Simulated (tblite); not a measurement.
## Geometry relaxation of C2H9GaO2 (part 1 of 2)

System: C2H9GaO2.
Method: GFN2-xTB geometry optimisation, gas phase (tblite 0.8.0).

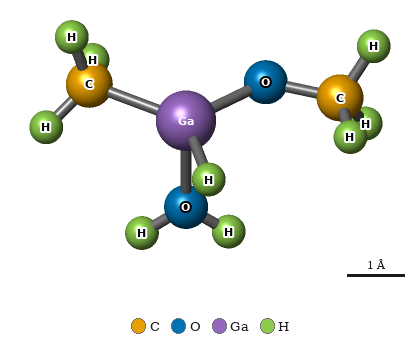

Figure 1. The structure as given in the input (ball-and-stick view, seen at a tilt). Sticks mark near contacts. Bond lengths as drawn: C–Ga 1.92 Å, C–H 1.08 to 1.13 Å, C–O 1.36 Å, Ga–H 1.58 Å, Ga–O 1.80 to 1.98 Å and H–O 0.95 to 0.98 Å.

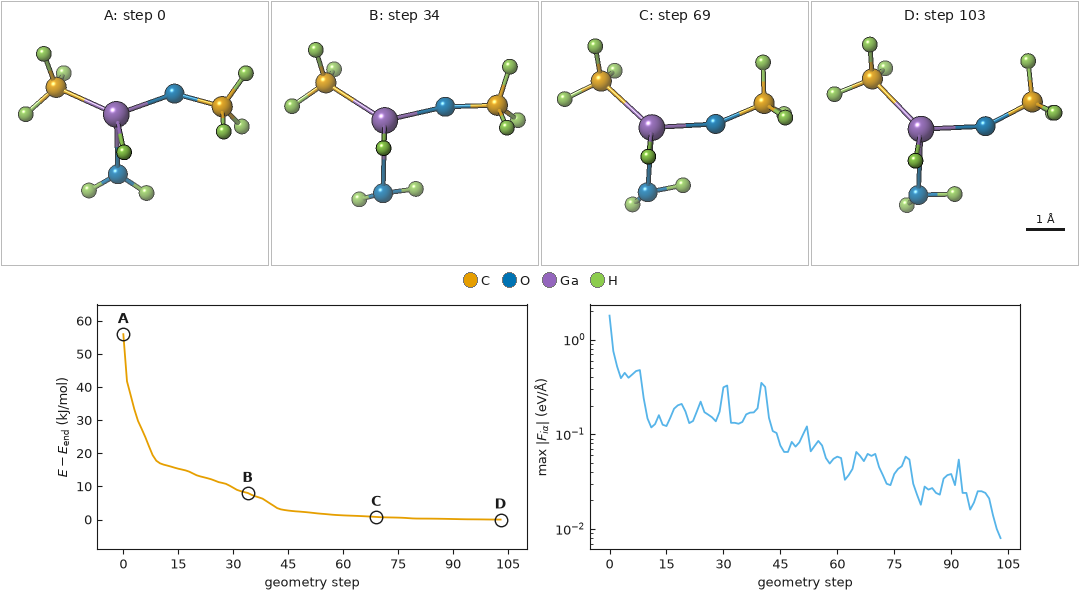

Figure 2. Frames of the relaxation (ball-and-stick view, seen at a tilt) above the curves, on which the letters mark them (steps are counted from 0).

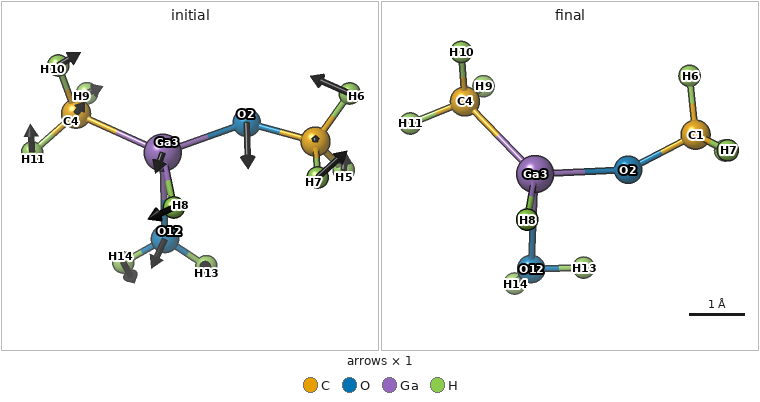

Figure 3. Before (left) and after (right) the relaxation, at one scale (ball-and-stick view, seen at a tilt). The black arrows give the displacements, at true length. O2 moves most after the best rigid fit: 0.93 Å. By element the largest moves are O 0.93 Å, H 0.85 Å, Ga 0.42 Å, C 0.28 Å. Among the contacts that change: Ga3–O12 1.977 → 2.166 Å, Ga3–C4 1.920 → 2.028 Å, C1–O2 1.364 → 1.403 Å, Ga3–H8 1.584 → 1.548 Å. Among the angles that change: Ga3–O12–H13 127.3° → 86.6°, C1–O2–Ga3 128.2° → 151.6°, Ga3–O12–H14 126.5° → 140.1°. Over 103 geometry steps the energy falls by 56.0 kJ/mol. Largest force component: 1.8 eV/Å at the start, 0.008 eV/Å at the end. (Atoms are counted from 1 in the order of the input.)

The input and output of the run follow.

Input file
```
{"job": {"kind": "relax", "xc": "GFN2-xTB", "basis": "xTB"}, "charge": 0, "multiplicity": 1}
C     -2.154400    -0.411100     0.235800
O     -0.807200    -0.558100     0.390600
Ga     0.501700     0.562100    -0.130000
C      2.296000     0.011500     0.274000
H     -2.580800    -1.200500    -0.403100
H     -2.701400    -0.483800     1.204400
H     -2.444600     0.576900    -0.217600
H     -0.047500     1.863400    -0.847400
H      2.336400    -1.099000     0.441900
H      2.619500     0.475200     1.234800
H      3.004100     0.273700    -0.501900
O      0.476700    -0.271500    -1.922300
H     -0.282800    -0.588600    -2.401000
H      1.250000    -0.436400    -2.498700
```

The first line tells a small driver script what to run in tblite; the rest is the geometry in Å.

Run as:
```bash
OMP_NUM_THREADS=1 python <driver script> task.json out
```

Log
```
step      E/eV     max force
  0    -495.17099    1.986
  1    -495.31855    0.938
  2    -495.36187    0.556
  3    -495.40584    0.531
  4    -495.44226    0.501
  5    -495.46713    0.509
  6    -495.49307    0.530
  7    -495.52189    0.566
  8    -495.54948    0.560
  9    -495.56693    0.325
 10    -495.57505    0.200
 11    -495.57922    0.150
 12    -495.58219    0.171
 13    -495.58534    0.210
 14    -495.58881    0.170
 15    -495.59197    0.138
 16    -495.59459    0.171
 17    -495.59733    0.247
 18    -495.60121    0.291
 19    -495.60685    0.274
 20    -495.61246    0.206
 21    -495.61602    0.145
 22    -495.61886    0.141
 23    -495.62182    0.190
 24    -495.62508    0.241
 25    -495.62935    0.205
 26    -495.63388    0.163
 27    -495.63642    0.152
 28    -495.63932    0.160
 29    -495.64500    0.231
 30    -495.65144    0.323
 31    -495.65807    0.379
 32    -495.66205    0.152
 33    -495.66517    0.151
 34    -495.66798    0.159
 35    -495.67367    0.195
 36    -495.67817    0.169
 37    -495.68171    0.179
 38    -495.68565    0.188
 39    -495.69299    0.246
 40    -495.70048    0.376
 41    -495.70766    0.376
 42    -495.71524    0.218
 43    -495.71918    0.142
 44    -495.72126    0.132
 45    -495.72289    0.084
 46    -495.72420    0.085
 47    -495.72531    0.068
 48    -495.72608    0.084
 49    -495.72705    0.076
 50    -495.72805    0.090
 51    -495.72924    0.108
 52    -495.73053    0.131
 53    -495.73181    0.074
 54    -495.73286    0.079
 55    -495.73375    0.096
 56    -495.73480    0.094
 57    -495.73590    0.068
 58    -495.73672    0.058
 59    -495.73737    0.056
 60    -495.73796    0.062
 61    -495.73845    0.056
 62    -495.73888    0.049
 63    -495.73929    0.054
 64    -495.73974    0.057
 65    -495.74027    0.068
 66    -495.74084    0.068
 67    -495.74145    0.062
 68    -495.74213    0.070
 69    -495.74288    0.082
 70    -495.74357    0.077
 71    -495.74401    0.058
 72    -495.74429    0.045
 73    -495.74451    0.035
 74    -495.74475    0.038
 75    -495.74502    0.041
 76    -495.74540    0.049
 77    -495.74598    0.061
 78    -495.74681    0.064
 79    -495.74756    0.058
 80    -495.74792    0.031
 81    -495.74804    0.023
 82    -495.74809    0.022
 83    -495.74815    0.030
 84    -495.74825    0.028
 85    -495.74838    0.034
 86    -495.74854    0.030
 87    -495.74872    0.032
 88    -495.74892    0.046
 89    -495.74914    0.047
 90    -495.74940    0.050
 91    -495.74964    0.030
 92    -495.74991    0.066
 93    -495.75011    0.030
 94    -495.75028    0.026
 95    -495.75036    0.023
 96    -495.75043    0.021
 97    -495.75052    0.027
 98    -495.75065    0.028
 99    -495.75081    0.029
100    -495.75095    0.028
101    -495.75103    0.016
102    -495.75107    0.011
103    -495.75109    0.009
```

Trajectory as extended XYZ (Å, eV, eV/Å), 34 of the 104 frames kept, from step=0 to step=103
```
14
Properties=species:S:1:pos:R:3:forces:R:3 step=0 energy=-495.17099
C    -2.1544   -0.4111    0.2358   -1.7890   0.5560   0.0780
O    -0.8072   -0.5581    0.3906    0.9480   0.0910   0.3070
Ga    0.5017    0.5621   -0.1300   -1.3750   0.5490  -0.0800
C     2.2960    0.0115    0.2740    1.0250  -0.7860   1.4730
H    -2.5808   -1.2005   -0.4031    0.1390   0.0050  -0.0780
H    -2.7014   -0.4838    1.2044    0.3270   0.0640  -0.2270
H    -2.4446    0.5769   -0.2176    0.1430  -0.5480   0.2040
H    -0.0475    1.8634   -0.8474    0.0150   0.0850   0.4500
H     2.3364   -1.0990    0.4419   -0.0270   0.8120  -0.1550
H     2.6195    0.4752    1.2348    0.1470  -0.3030  -0.6050
H     3.0041    0.2737   -0.5019    0.2880   0.0830  -0.0320
O     0.4767   -0.2715   -1.9223    1.1040  -0.5250  -1.5650
H    -0.2828   -0.5886   -2.4010   -0.6680  -0.1790  -0.1200
H     1.2500   -0.4364   -2.4987   -0.2780   0.0950   0.3480
14
Properties=species:S:1:pos:R:3:forces:R:3 step=3 energy=-495.40584
C    -2.2008   -0.4019    0.2388    0.2550  -0.1540   0.0490
O    -0.8049   -0.5463    0.4072   -0.3210   0.1420   0.1110
Ga    0.4523    0.5842   -0.1284    0.2730  -0.1280   0.1150
C     2.3279   -0.0035    0.3121   -0.3500   0.3420  -0.2070
H    -2.5749   -1.2002   -0.4076   -0.0420  -0.0670  -0.0480
H    -2.6916   -0.4800    1.2053   -0.1460   0.0030   0.2050
H    -2.4437    0.5601   -0.2116   -0.1820   0.1440  -0.0710
H    -0.0507    1.8761   -0.8197   -0.1270   0.2720   0.2100
H     2.3378   -1.0785    0.4397    0.0400  -0.2210   0.0810
H     2.6444    0.4668    1.2284    0.3910   0.0380   0.3080
H     3.0144    0.2744   -0.4907    0.0940  -0.0010   0.1290
O     0.4935   -0.2946   -1.9892    0.0030  -0.0410  -0.3200
H    -0.3141   -0.5996   -2.4087   -0.0240  -0.1450  -0.1940
H     1.2761   -0.4433   -2.5162    0.1360  -0.1840  -0.3690
14
Properties=species:S:1:pos:R:3:forces:R:3 step=6 energy=-495.49307
C    -2.2169   -0.4061    0.2484   -0.1090   0.1170   0.0400
O    -0.8331   -0.5183    0.4355    0.2280   0.0390  -0.0060
Ga    0.4452    0.5872   -0.1170    0.2010  -0.0420  -0.1130
C     2.3230    0.0177    0.3302    0.2080  -0.0750   0.1880
H    -2.5752   -1.2075   -0.4134   -0.0170   0.0200   0.1560
H    -2.7043   -0.4774    1.2266   -0.1660  -0.0460  -0.1120
H    -2.4693    0.5587   -0.2126   -0.1860  -0.0530   0.0460
H    -0.0697    1.9206   -0.7651   -0.0250   0.0140   0.1830
H     2.3424   -1.0750    0.4476   -0.0570   0.2030   0.0400
H     2.7110    0.4594    1.2535   -0.0560  -0.0910  -0.0800
H     3.0316    0.2758   -0.4634   -0.0760   0.0390   0.0310
O     0.5046   -0.3142   -2.0799    0.0490   0.1910   0.1130
H    -0.3322   -0.6292   -2.4448    0.4280  -0.1110  -0.2400
H     1.3083   -0.4780   -2.5860   -0.4210  -0.2060  -0.2470
14
Properties=species:S:1:pos:R:3:forces:R:3 step=9 energy=-495.56693
C    -2.2347   -0.3983    0.2641   -0.0500   0.0420  -0.0020
O    -0.8410   -0.4815    0.4601   -0.0380   0.0700  -0.1280
Ga    0.4729    0.5842   -0.1200   -0.2260   0.2290  -0.0450
C     2.3404    0.0350    0.3649    0.2400  -0.1330   0.0270
H    -2.5780   -1.2123   -0.3940    0.0720   0.0470   0.1650
H    -2.7439   -0.4819    1.2339    0.0320  -0.0110  -0.1330
H    -2.5248    0.5535   -0.2073   -0.0070  -0.0890   0.1050
H    -0.0913    1.9665   -0.6816    0.1410  -0.2230   0.1230
H     2.3389   -1.0530    0.4645   -0.0330  -0.0480   0.0510
H     2.7714    0.4434    1.2780   -0.1840   0.0650   0.0770
H     3.0398    0.2840   -0.4339    0.0110   0.0590  -0.1230
O     0.5233   -0.3035   -2.1547    0.0110   0.0540  -0.0760
H    -0.2874   -0.6769   -2.5179    0.0650  -0.0110   0.0230
H     1.2798   -0.5455   -2.6966   -0.0340  -0.0510  -0.0630
14
Properties=species:S:1:pos:R:3:forces:R:3 step=12 energy=-495.58219
C    -2.2385   -0.3945    0.2669    0.0240  -0.0110   0.0020
O    -0.8442   -0.4684    0.4522    0.0060   0.0540  -0.0650
Ga    0.4677    0.5973   -0.1211    0.1280  -0.0760   0.0850
C     2.3547    0.0308    0.3692   -0.1190   0.0280  -0.0580
H    -2.5737   -1.2126   -0.3788   -0.0030  -0.0740  -0.0110
H    -2.7495   -0.4840    1.2284    0.0130  -0.0050   0.0890
H    -2.5372    0.5494   -0.1993   -0.0560   0.0630  -0.0050
H    -0.0834    1.9579   -0.6584    0.0450   0.0180   0.0040
H     2.3367   -1.0558    0.4722    0.0350  -0.0370   0.0230
H     2.7648    0.4468    1.2893   -0.1180   0.0310  -0.0040
H     3.0428    0.2898   -0.4387    0.0120  -0.0100   0.0130
O     0.5288   -0.2950   -2.1738    0.0220   0.0420  -0.1110
H    -0.2758   -0.6865   -2.5279   -0.0550  -0.0080   0.0620
H     1.2725   -0.5615   -2.7210    0.0640  -0.0150  -0.0230
14
Properties=species:S:1:pos:R:3:forces:R:3 step=16 energy=-495.59459
C    -2.2456   -0.3915    0.2709   -0.0430  -0.0050   0.0100
O    -0.8477   -0.4422    0.4313   -0.0170  -0.0440   0.0240
Ga    0.4843    0.5962   -0.1087   -0.0830  -0.0040  -0.1490
C     2.3509    0.0263    0.3671    0.0310  -0.0610   0.0500
H    -2.5694   -1.2265   -0.3632   -0.0300   0.0520   0.0050
H    -2.7463   -0.4867    1.2416    0.0970   0.0040   0.0080
H    -2.5652    0.5523   -0.1900   -0.0370  -0.0870   0.0030
H    -0.0621    1.9575   -0.6297    0.0570   0.0850  -0.0280
H     2.3446   -1.0608    0.4850    0.0540   0.0230  -0.0100
H     2.7294    0.4566    1.2958   -0.0310   0.0090  -0.0470
H     3.0468    0.2918   -0.4340   -0.0150  -0.0330   0.0880
O     0.5392   -0.2749   -2.2268    0.0030   0.0730   0.0060
H    -0.2736   -0.6993   -2.5230    0.0620   0.0090   0.0460
H     1.2801   -0.5850   -2.7568   -0.0470  -0.0210  -0.0040
14
Properties=species:S:1:pos:R:3:forces:R:3 step=19 energy=-495.60685
C    -2.2543   -0.3925    0.2756    0.1030  -0.0590   0.0300
O    -0.8512   -0.4312    0.4088   -0.0360  -0.0170  -0.0540
Ga    0.4909    0.5860   -0.1305   -0.1650   0.1060  -0.1910
C     2.3405    0.0095    0.3667   -0.0820   0.0590  -0.0350
H    -2.5751   -1.2318   -0.3505   -0.0900  -0.0130   0.0110
H    -2.7165   -0.4890    1.2613   -0.0240  -0.0170   0.0370
H    -2.5985    0.5405   -0.1827   -0.0130  -0.0060   0.0020
H    -0.0230    1.9749   -0.6233    0.0670   0.0300  -0.0210
H     2.3678   -1.0676    0.4948    0.0170  -0.2090   0.0670
H     2.6732    0.4720    1.2885    0.1060   0.0420   0.1990
H     3.0468    0.2842   -0.4123    0.1240   0.0430  -0.0920
O     0.5492   -0.2339   -2.2661   -0.0140   0.0060  -0.0270
H    -0.2607   -0.7031   -2.4945    0.0100   0.0240   0.0530
H     1.2766   -0.6043   -2.7764   -0.0050   0.0110   0.0210
14
Properties=species:S:1:pos:R:3:forces:R:3 step=22 energy=-495.61886
C    -2.2581   -0.3992    0.2829   -0.0290  -0.0220  -0.0050
O    -0.8554   -0.4250    0.3794    0.0270   0.0080  -0.1380
Ga    0.4813    0.5855   -0.1753    0.1200   0.0150  -0.0310
C     2.3268   -0.0048    0.3667    0.0480   0.0220   0.0080
H    -2.5924   -1.2384   -0.3370   -0.0780  -0.0620   0.0620
H    -2.6869   -0.4933    1.2840   -0.0670  -0.0350  -0.0010
H    -2.6301    0.5253   -0.1740    0.0260   0.0050   0.0560
H     0.0230    1.9994   -0.6247    0.0120   0.0600  -0.0560
H     2.3924   -1.0871    0.5107   -0.0620   0.0890   0.0530
H     2.6270    0.4868    1.2943    0.0450  -0.1030   0.0090
H     3.0568    0.2794   -0.3953    0.0000   0.0120   0.0180
O     0.5561   -0.1940   -2.3070   -0.0350  -0.0460  -0.0470
H    -0.2488   -0.7019   -2.4567   -0.0260   0.0210   0.0360
H     1.2739   -0.6190   -2.7885    0.0190   0.0380   0.0360
14
Properties=species:S:1:pos:R:3:forces:R:3 step=25 energy=-495.62935
C    -2.2634   -0.4094    0.2882   -0.0970   0.0240  -0.0280
O    -0.8562   -0.4192    0.3360   -0.0440  -0.0130  -0.1030
Ga    0.4899    0.5944   -0.2133    0.0900  -0.0180   0.0990
C     2.3272   -0.0051    0.3701    0.1030  -0.0320   0.0840
H    -2.6203   -1.2539   -0.3165    0.0140   0.0150   0.0570
H    -2.6846   -0.5031    1.2972    0.1230  -0.0120  -0.0530
H    -2.6453    0.5167   -0.1583   -0.0240  -0.0500   0.0420
H     0.0521    2.0275   -0.6328    0.0200   0.0120  -0.0590
H     2.3937   -1.0886    0.5322   -0.0850   0.1710  -0.0740
H     2.6206    0.4764    1.3094   -0.0170  -0.0470  -0.1190
H     3.0689    0.2810   -0.3847   -0.0470  -0.0520   0.1140
O     0.5546   -0.1774   -2.3415   -0.0330   0.0200   0.0330
H    -0.2494   -0.7013   -2.4321    0.0300  -0.0120  -0.0080
H     1.2778   -0.6242   -2.7944   -0.0340  -0.0040   0.0140
14
Properties=species:S:1:pos:R:3:forces:R:3 step=28 energy=-495.63932
C    -2.2705   -0.4190    0.2885    0.0640  -0.0050  -0.0180
O    -0.8599   -0.4190    0.2635   -0.0380   0.0160  -0.0730
Ga    0.5076    0.5960   -0.2455   -0.1090   0.0560   0.0670
C     2.3229   -0.0160    0.3697   -0.0730   0.0700  -0.0110
H    -2.6477   -1.2698   -0.2895   -0.0040  -0.0130  -0.0330
H    -2.6462   -0.5144    1.3120    0.1370   0.0040   0.0450
H    -2.6691    0.5034   -0.1384   -0.1090   0.0210  -0.0230
H     0.1058    2.0471   -0.6653    0.0270  -0.0550  -0.0060
H     2.3946   -1.0875    0.5445   -0.0740  -0.1100  -0.0470
H     2.5721    0.4759    1.3071    0.1090   0.0630   0.0990
H     3.0763    0.2726   -0.3636    0.0930  -0.0010   0.0080
O     0.5495   -0.1414   -2.3630   -0.0280  -0.0710   0.0010
H    -0.2436   -0.6917   -2.3812    0.0530   0.0160  -0.0190
H     1.2738   -0.6225   -2.7795   -0.0480   0.0110   0.0100
14
Properties=species:S:1:pos:R:3:forces:R:3 step=31 energy=-495.65807
C    -2.2840   -0.4367    0.2816    0.0950  -0.0240   0.0370
O    -0.8877   -0.4106    0.0862    0.0480   0.1120  -0.0490
Ga    0.5143    0.6253   -0.2736    0.0160  -0.0220  -0.1100
C     2.3172   -0.0120    0.3866   -0.0950   0.0000  -0.1190
H    -2.7042   -1.3047   -0.2378   -0.0060   0.0180  -0.0730
H    -2.5220   -0.5381    1.3439    0.0500   0.0360   0.0480
H    -2.7518    0.4750   -0.0977   -0.0770  -0.0510   0.0050
H     0.2098    2.0779   -0.7285   -0.0690   0.0560   0.0490
H     2.3495   -1.0890    0.5462   -0.0430  -0.0770   0.0520
H     2.5455    0.4764    1.3292    0.0660   0.0020   0.1970
H     3.1196    0.2528   -0.3031   -0.0140   0.0320  -0.0700
O     0.5296   -0.1004   -2.4090    0.1940   0.1850   0.1170
H    -0.2250   -0.6807   -2.3055   -0.3270  -0.1890   0.0260
H     1.2547   -0.6216   -2.7589    0.1620  -0.0760  -0.1100
14
Properties=species:S:1:pos:R:3:forces:R:3 step=34 energy=-495.66798
C    -2.2836   -0.4392    0.2838   -0.0180   0.0220  -0.0010
O    -0.8916   -0.3952    0.0723    0.0320   0.0680  -0.0460
Ga    0.5148    0.6327   -0.2829    0.0650   0.0150  -0.0480
C     2.3188   -0.0034    0.3939    0.0470  -0.0290   0.0990
H    -2.7095   -1.3061   -0.2372    0.0620   0.0180  -0.0130
H    -2.5148   -0.5380    1.3493    0.0820   0.0030   0.0030
H    -2.7692    0.4662   -0.0918   -0.0400  -0.0380   0.0200
H     0.2025    2.0938   -0.7160   -0.0480   0.0150   0.0270
H     2.3343   -1.0868    0.5507   -0.0270   0.0630  -0.0200
H     2.5763    0.4661    1.3498   -0.0910  -0.0640  -0.0870
H     3.1254    0.2555   -0.2986   -0.0970  -0.0230  -0.0150
O     0.5342   -0.1112   -2.4182    0.0310  -0.0880   0.1290
H    -0.2329   -0.6903   -2.3157    0.0280   0.0330  -0.0220
H     1.2608   -0.6302   -2.7801   -0.0240   0.0060  -0.0260
14
Properties=species:S:1:pos:R:3:forces:R:3 step=37 energy=-495.68171
C    -2.2742   -0.4392    0.2784    0.0020   0.0120   0.0310
O    -0.8950   -0.3626   -0.0045   -0.1690   0.0580  -0.0030
Ga    0.5318    0.6479   -0.2950   -0.0410   0.0680  -0.0360
C     2.3160    0.0022    0.4079   -0.0400  -0.0250  -0.0290
H    -2.7070   -1.3082   -0.2333    0.0950  -0.0590   0.0730
H    -2.4424   -0.5399    1.3577    0.0260  -0.0370  -0.1070
H    -2.8161    0.4445   -0.0740    0.0890   0.0350   0.0520
H     0.2047    2.1016   -0.7251   -0.0180   0.0630   0.0070
H     2.2886   -1.0815    0.5423    0.0500  -0.0160   0.0170
H     2.5805    0.4506    1.3674   -0.0460  -0.0270  -0.0290
H     3.1194    0.2481   -0.2922   -0.0390  -0.0340   0.0340
O     0.5452   -0.1270   -2.3727   -0.0030  -0.1610  -0.0060
H    -0.2400   -0.6922   -2.3091    0.1140   0.1150   0.0210
H     1.2540   -0.6304   -2.7883   -0.0200   0.0090  -0.0240
14
Properties=species:S:1:pos:R:3:forces:R:3 step=41 energy=-495.70766
C    -2.2685   -0.4353    0.2854    0.0590  -0.1430  -0.1720
O    -0.9771   -0.2237   -0.2135    0.3160   0.1440  -0.1430
Ga    0.5480    0.6965   -0.3818   -0.2050  -0.1770   0.1240
C     2.2659   -0.0289    0.4220   -0.2050   0.0790  -0.1260
H    -2.6612   -1.3577   -0.1603   -0.0770   0.0000   0.0060
H    -2.2423   -0.5648    1.3652   -0.1200   0.0730   0.1700
H    -2.9287    0.3932    0.0137   -0.0210  -0.0290   0.1350
H     0.2732    2.1810   -0.7133    0.0340   0.0590  -0.0690
H     2.2626   -1.1072    0.5649   -0.1080  -0.1370   0.0180
H     2.4528    0.4322    1.3888    0.1400   0.0310   0.0640
H     3.0937    0.2122   -0.2426    0.1450   0.0850   0.0430
O     0.6090   -0.1510   -2.3665    0.0450  -0.0360  -0.0910
H    -0.2046   -0.6601   -2.2311    0.0360   0.0460   0.0310
H     1.2428   -0.6728   -2.8715   -0.0380   0.0060   0.0100
```

Run time: the GFN2-xTB geometry optimisation behind this (14 atoms in its input) needed 0.97 s on one thread of Arm Neoverse V2. The host was shared with other jobs, which can slow a run.
